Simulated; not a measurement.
## Electronic structure of CH7AlO2 in real space

Input

```
crystal:
  periodic: [false, false, false]
  atoms:
    - {symbol: Al, position_ang: [0.091831, -0.089685, -0.579646]}
    - {symbol: H, position_ang: [0.889330, 0.287908, -1.914009]}
    - {symbol: C, position_ang: [0.988870, -1.028708, 0.882127]}
    - {symbol: O, position_ang: [-1.634686, -0.281345, -0.760032]}
    - {symbol: H, position_ang: [-0.081921, 2.451906, -0.596299]}
    - {symbol: O, position_ang: [-0.361143, 1.770702, 0.025109]}
    - {symbol: H, position_ang: [1.972595, -0.596296, 1.092413]}
    - {symbol: H, position_ang: [0.412414, -1.002446, 1.812190]}
    - {symbol: H, position_ang: [1.157966, -2.083107, 0.637662]}
    - {symbol: H, position_ang: [-2.114540, -1.067895, -0.512345]}
    - {symbol: H, position_ang: [-1.320715, 1.639068, -0.087271]}
basis:
  gaussian: {orbitals: def2-TZVPP}
hamiltonian: {xc: pbe0, dispersion: d4}
output: {orbitals: {seedname: orbitals}}
```

Run with:

```sh
dft run in.yaml --threads 4 --pin off --events-out ev --progress --plain --max-ram 9574MiB
```

The reactant side of a reaction path; geometry: PBE0-D4/def2-TZVP.

Theory: RKS PBE0-D4/def2-TZVPP.

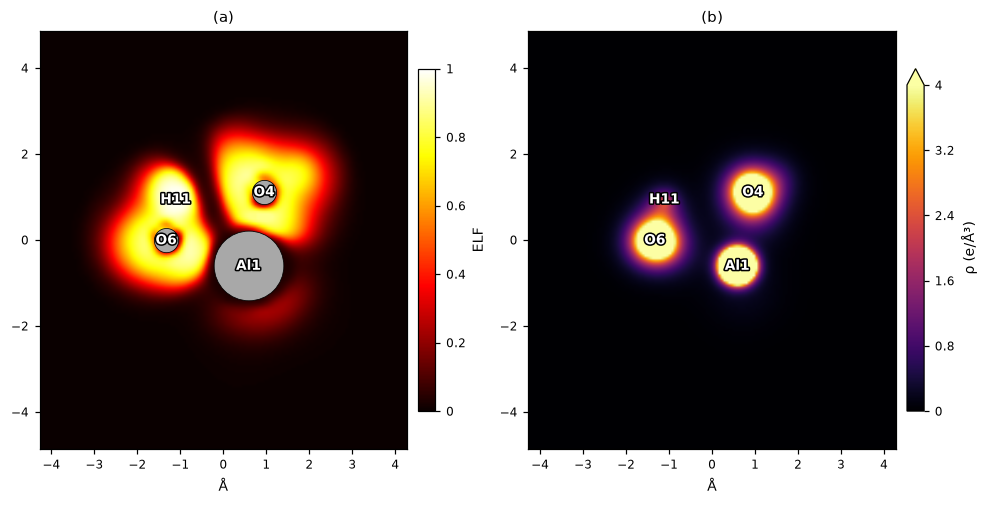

Figure 1. (a) ELF; (b) total electron density on the plane of atoms O4, Al1 and O6. Grey discs cover the atomic cores in the ELF map.

### Interpret the plot.

- The section cuts through Al, O and H sites.
- Al–O (1.75 Å): the density is about 0.81 e/Å³ at the midpoint; the ELF peaks at about 0.90 in the valence shell of O, 0.6 Å from its nucleus, and is about 0.40 at the midpoint.
- O–H (0.98 Å): the density is about 3.8 e/Å³ at the midpoint; the ELF climbs to about 1 towards the hydrogen, as it does in any bond to H (an ordinary covalent bond to hydrogen).
- Al–O (2.01 Å): ρ at the midpoint is about 0.44 e/Å³; the ELF peaks at about 0.90 in the valence shell of O, 0.6 Å from its nucleus, and is about 0.55 at the midpoint.
- The ELF also peaks beside O4, away from the bonds: lone-pair regions.

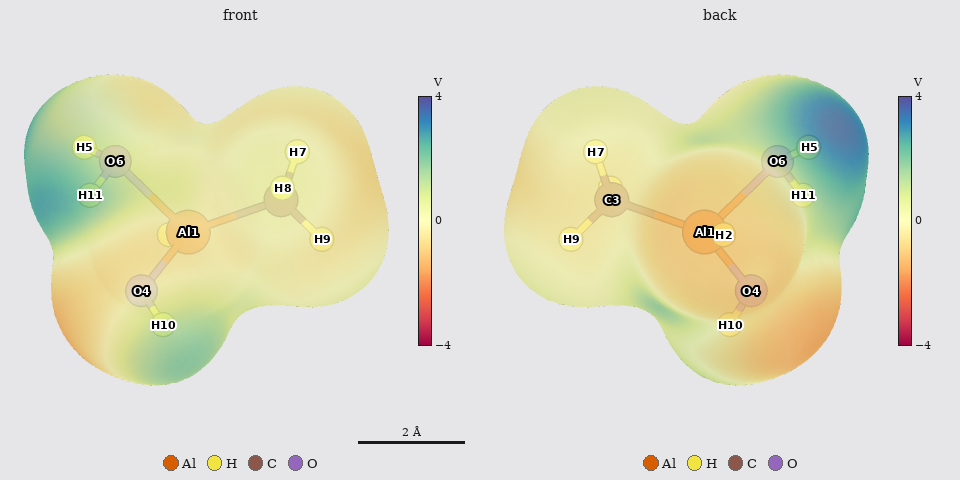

Figure 2. The molecular electrostatic potential painted on the density surface at 0.002 e/bohr³, seen from the front and from behind; red is negative and blue positive.

### Where is the surface potential most negative and most positive?

The most negative region (about −1.5 V, or −35 kcal/mol for a unit charge) lies over O4, the most positive (about +3.5 V, or +81 kcal/mol for a unit charge) over H5. O4 is a likely acceptor of a hydrogen bond.

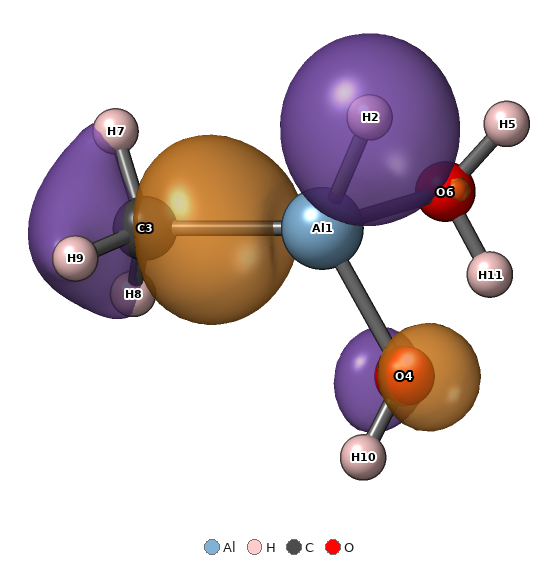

Figure 3. The HOMO at ±0.15 Å⁻³ᐟ² (orange and purple are the two phases), seen at an oblique angle.

### Where does this orbital lie, and at what energy?

By Hirshfeld shares it lies mainly on C3 (about 30 %), H2 (about 25 %), Al1 (about 20 %) and O4 (about 10 %). Its energy is −7.17 eV.

Timing: a run of the PBE0-D4/def2-TZVPP calculation behind this (11 atoms in its input) took 2.2 s of wall time on 4 threads of Arm Neoverse V1. The host was shared, so the time is rough. The program was a development build.
